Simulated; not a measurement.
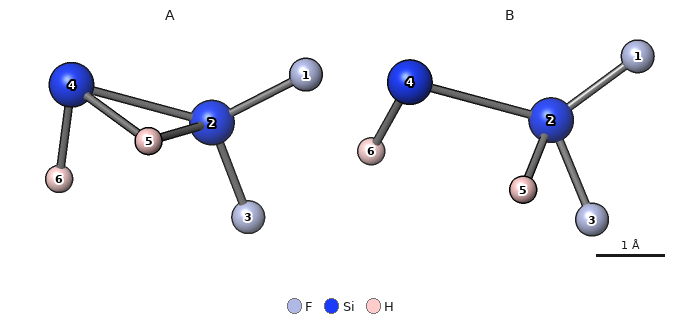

Two geometries of Si2H2F2, drawn at one scale. One is the start of a relaxation, the other its converged end. Style: ball-and-stick. Shown face on.

Theory: RKS PBE-D4/def2-SVP. (force threshold 0.03 eV/Å; at most 250 steps)

Q: Which geometry has the lower energy?

A: Structure A is the relaxed one. Over 10 accepted moves (11 points after the start) the energy falls by 278.4 kJ/mol. The largest force component goes from 6.2 to 0.0075 eV/Å. The line search rejected the trial step at point 8 of the run, counted from 0. The largest move after the best rigid fit is that of H5, 1.03 Å. By element the largest moves are H 1.03 Å, F 0.78 Å, Si 0.14 Å. Among the contacts that change: Si4–H5 2.314 → 1.670 Å, Si2–H5 1.420 → 1.839 Å, F1–Si2 1.582 → 1.631 Å, Si4–H6 1.510 → 1.553 Å. Among the angles between lasting bonds that change: Si2–Si4–H6 90.3° → 76.0°, F3–Si2–Si4 126.0° → 129.3°. Cost: 19 s on 2 threads of Intel Xeon Platinum 8259CL @ 2.50GHz, on a shared host.
